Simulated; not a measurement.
# Single-point calculation of Sb$_{2}$Au

System: Sb$_{2}$Au (P6/mmm, 3 atoms in the cell).
Method: DFT PBE, scalar-relativistic, plane waves, PAW, no spin polarisation.

The structure was made by swapping elements on the sites of another compound; it need not be a known phase. It belongs to a series of runs on one base structure; here: Li2Pt type (P6/mmm, No. 191). Figures and captions count atoms from 1; the log counts them from 0 in places.

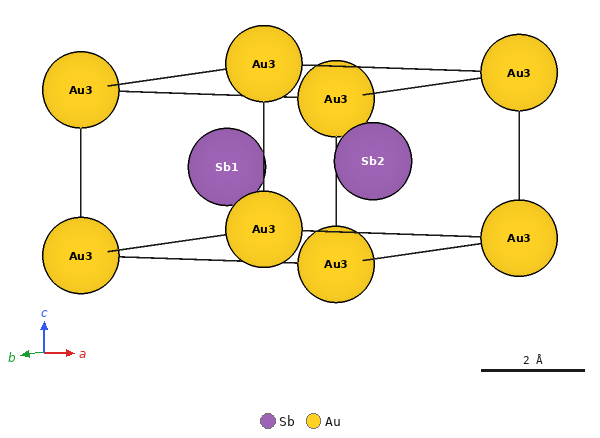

Fig. 1: The structure (spheres-only view of the cell of the calculation, seen at an oblique angle; atoms are numbered from 1 in the order of the input).

The input:
```yaml
crystal:
  lattice:
    - [5.1280962032, 0.0, 0.0]
    - [-2.5640481016, 4.4410615852, 0.0]
    - [0.0, 0.0, 3.2598822982]
  atoms:
    - { symbol: Sb, position: [0.3333333333, 0.6666666667, 0.5] }
    - { symbol: Sb, position: [0.6666666667, 0.3333333333, 0.5] }
    - { symbol: Au, position: [0.0, 0.0, 0.0] }
basis:
  ecutwfc: 420
kpoints:
  mp_grid: { grid: [6, 6, 6] }
hamiltonian:
  xc: pbe
scf:
  occupations: { method: gaussian, width: 0.1 }
  lower_state_search: "off"
output:
  forces: true
  stress: true
  eigenvalues: true
```

Launch command:
```bash
dft run input.yaml --threads 1 --pin off --max-ram 2560MiB --backend cpu --events-out ev --progress --plain --runs-dir out
```

Log:
```
Engine: dft, x86_64-unknown-linux-gnu
Pseudopotentials: kind: paw
Pseudopotential: Sb, paw, valence charge 15, recommended cutoff 420 eV (normal), Sb.paw
Pseudopotential: Au, paw, valence charge 19, recommended cutoff 420 eV (normal), Au.paw
Functional definition: PBE
  parameter kappa = 0.804
  parameter beta = 0.06672455060314922
  exchange = pbe_x(kappa = kappa, mu = beta*pi^2/3)
  correlation = pbe_c(beta = beta)
Crystal: 3 atoms, lattice volume = 74.241 Å³
Basis set: ecut = 420 eV, 1445 PW (Γ), exchange–correlation on 72×72×48 points (8 copies of the dense FFT grid, shifted against one another)
Bands: 30, of which v1, the nominal top of the filled ones, is band 25 counted from 1 (24 counted from 0)
Symmetry: 24 space group operations
Space group: P6/mmm (ITA 191), of the structure as read, at distance tolerance 4.2e-5 Å
k-points: 28 of 216
Non-local potential: Sb, projectors of the file, l = 0: 2, l = 1: 2, l = 2: 2, l = 3: 2
Non-local potential: Au, projectors of the file, l = 0: 3, l = 1: 2, l = 2: 2, l = 3: 1
PAW form: soft (Blöchl's): semilocal exchange-correlation on the pseudo side does not see the compensation charge
PAW one-centre angular grid: Sb, 590 points (default); XC on 64 Gauss nodes
PAW one-centre angular grid: Au, 590 points (default); XC on 64 Gauss nodes
Initial density: superposition of atomic densities (neutral atoms: chi_scale 0, normalization atom), corrected by the library's trained network
Initial wavefunctions: pseudopotential atomic-orbital guess
Functional: x = pbe(κ = 0.804, μ = 0.2195149727645171), c = pbe(β = 0.06672455060314922)
SCF iter   1: F=—  HF=-26117.372209 eV  |F-HF|=—  |Δ(HF+E_count)|=         —  Δρ=2.11e-3  dr2=2.31e-3  ethr=1.77e-3  ⟨swp⟩=6.9  Hψ=3715  notcnv=0
preconditioner: auto → Kerker (q_TF=auto, 2.546 Å⁻¹)  [metal: Δε(μ)=0.059 eV  Ē_g=8.015 eV  σ=0.100 eV  W_gap=0.32  n_scr=26 (ndim 8)  ℏωp=19.7 eV  f_vac=0.000  D(μ)=3.07/eV (n_scr^D=26)]
SCF iter   2: F=—  HF=-26117.372366 eV  |F-HF|=—  |Δ(HF+E_count)|=   1.57e-4  Δρ=1.12e-3  dr2=6.01e-4  ethr=4.71e-6  ⟨swp⟩=2.2  Hψ=1400  notcnv=0
SCF iter   3: F=—  HF=-26117.372619 eV  |F-HF|=—  |Δ(HF+E_count)|=   2.53e-4  Δρ=3.80e-4  dr2=1.09e-4  ethr=1.23e-6  ⟨swp⟩=2.5  Hψ=1312  notcnv=0
SCF iter   4: F=—  HF=-26117.372653 eV  |F-HF|=—  |Δ(HF+E_count)|=   3.37e-5  Δρ=7.87e-5  dr2=6.30e-6  ethr=2.23e-7  ⟨swp⟩=2.0  Hψ=1096  notcnv=0
SCF iter   5: F=—  HF=-26117.372651 eV  |F-HF|=—  |Δ(HF+E_count)|=   1.27e-6  Δρ=2.29e-5  dr2=5.89e-7  ethr=1.29e-8  ⟨swp⟩=2.9  Hψ=1536  notcnv=0
SCF iter   6: F=-26117.372651 eV  HF=-26117.372651 eV  |F-HF|=4.42e-8  |Δ(HF+E_count)|=   8.23e-8  Δρ=7.43e-6  dr2=8.41e-8  ethr=2.04e-10  ⟨swp⟩=7.8  Hψ=3656  notcnv=0
SCF 1 converged in 6 iterations: F = -26117.372651 eV  dr2 = 8.41e-8
  greatest PAW one-centre occupation: 1.000 electrons in one spin orbital (limit 2), on the Au atom at site 2 (counted from 0), in its partial waves of l = 0
```

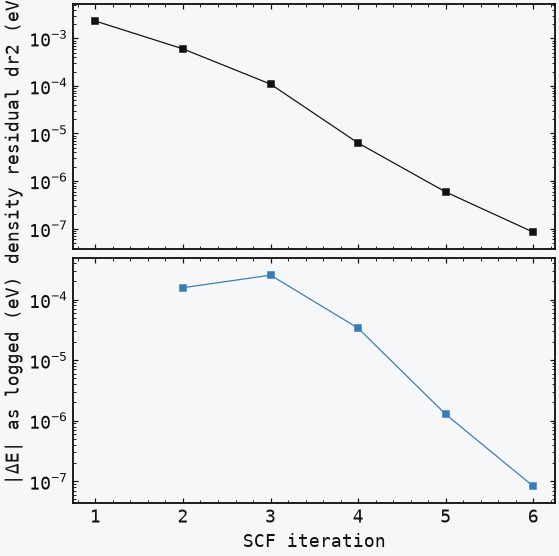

Fig. 2: Convergence of the self-consistent field: density residual dr2 and size of the energy change against the SCF iteration. The residual falls at every step.

```
SCF converged after 6 iterations
Free energy (F): -26117.372651 eV
Harris-Foulkes:  -26117.372651 eV  (|F-HF|=4.42e-8)
Internal energy: -26117.357278 eV  (E = F + TS)
E sigma→0 (E₀):  -26117.364965 eV
Entropy (-TS):   -0.015373 eV (-5.124 meV/atom)
Fermi energy:    12.917418 eV
--- Per-component energies (eV) ---
  E_band       = -595.139625
  E_kinetic    = 1018.854292
  E_local      = -5065.959841  (includes V_loc(G=0)·N_el)
  E_nonlocal   = 797.560643
  E_hartree    = 2235.465818
  E_xc         = -504.715926
  E_vxc        = -467.311807  (∫ρ·V_xc dr)
  E_paw        = -18856.550059  (= ΣΔE_a)
  E_vpaw       = -1349.221034  (= ΣTr[D̂ρ^β])
  E_aug_tail   = 0.001421  (compensation charges beyond the density's cutoff)
  E_ewald      = -5742.013627
  E_smearing   = -0.015373  (= −TS)
  E_closure    = -0.000000  (closes the sum)
  Σ components = -26117.372651   (vs F -26117.372651, Δ=0.00e0)
--- Forces (eV/Å), atoms counted from 1 ---
  atom   1  Sb     0.00000000     0.00000000     0.00000000
  atom   2  Sb     0.00000000     0.00000000     0.00000000
  atom   3  Au    -0.00000000     0.00000000     0.00000000
  max |Σ_I F_I| component: 2.10e-30 eV/Å
--- Stress (GPa, compression-positive) ---
        3.466048       0.000000       0.000000
        0.000000       3.466048       0.000000
        0.000000       0.000000      -3.864074
  P = ⅓ Tr σ = 1.0227 GPa (10.227 kbar)
--- Band table (eV; the first three rows and the last of 28) ---
  k-point 0: bands = ["-92.0114", "-43.4648", "-43.4648", "-43.4416", "-16.4964", "-16.4651", "-16.4651", "-16.4051", "-16.4051", "-16.3944", "-16.3810", "-16.3810", "-16.3542", "-16.3542", "0.3970", "5.5746", "7.7999", "7.7999", "8.4676", "9.8247", "9.8247", "11.1914", "11.1914", "11.7064", "11.7669", "11.7669", "14.7603", "18.8698", "19.6022", "23.4589"]
  k-point 1: bands = ["-92.0113", "-43.4644", "-43.4644", "-43.4478", "-16.4730", "-16.4644", "-16.4644", "-16.4131", "-16.4131", "-16.3804", "-16.3804", "-16.3696", "-16.3606", "-16.3606", "0.7521", "5.9280", "8.0753", "8.0753", "8.8265", "9.3873", "9.3873", "11.0193", "11.1346", "11.1346", "12.5465", "12.5465", "13.2941", "16.4474", "21.5041", "21.5041"]
  k-point 2: bands = ["-92.0110", "-43.4634", "-43.4634", "-43.4602", "-16.4629", "-16.4629", "-16.4292", "-16.4292", "-16.4261", "-16.3792", "-16.3792", "-16.3734", "-16.3734", "-16.3197", "1.7133", "6.9152", "7.9292", "8.7742", "8.7742", "8.8345", "8.8345", "10.3565", "10.9063", "10.9063", "13.1548", "13.5449", "14.1883", "14.1883", "19.0050", "19.0050"]
  k-point 27: bands = ["-92.0109", "-43.4663", "-43.4629", "-43.4629", "-16.5207", "-16.4525", "-16.4525", "-16.4441", "-16.4088", "-16.4088", "-16.3734", "-16.3174", "-16.3157", "-16.3157", "4.0872", "4.0872", "8.3533", "8.3533", "8.8591", "9.3034", "9.3034", "9.5862", "10.1064", "10.1064", "12.3678", "14.7897", "14.7897", "16.2689", "18.4761", "18.4761"]
```

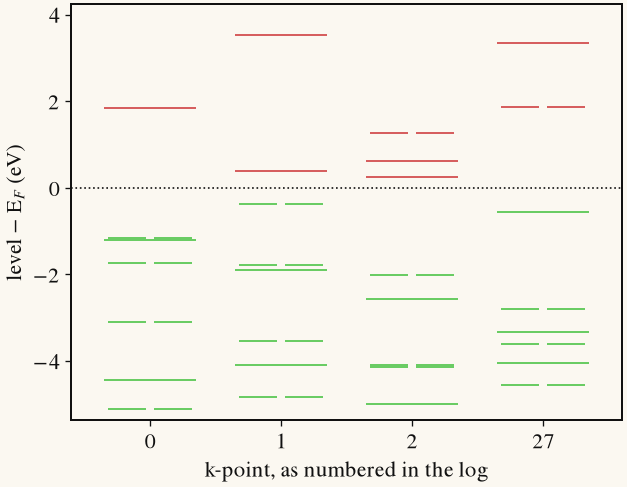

Fig. 3: Kohn–Sham levels near the Fermi level (dotted) at the few k-points that the log prints; levels within 0.02 eV of each other stand side by side. The system is metallic on the full mesh.

Summary:

| quantity | value |
| --- | --- |
| outcome | converged |
| space group (tolerance 0.01 Å) | P6/mmm (191) |
| electrons treated | 49 |
| free energy | −26117.3727 eV |
| Fermi energy | 12.917 eV |
| gap on the k-point mesh | none (metallic) |
| pressure | 1.02 GPa |
| largest force (length of the vector) | under 0.001 eV/Å |
| hardware | 1 thread of Intel Xeon @ 2.50GHz (Skylake/Cascade Lake), 192 GiB of memory available, shared host |
| wall time | 5 s |
| peak memory | 0.42 GiB |

Spin–orbit coupling is left out, which matters for Au.
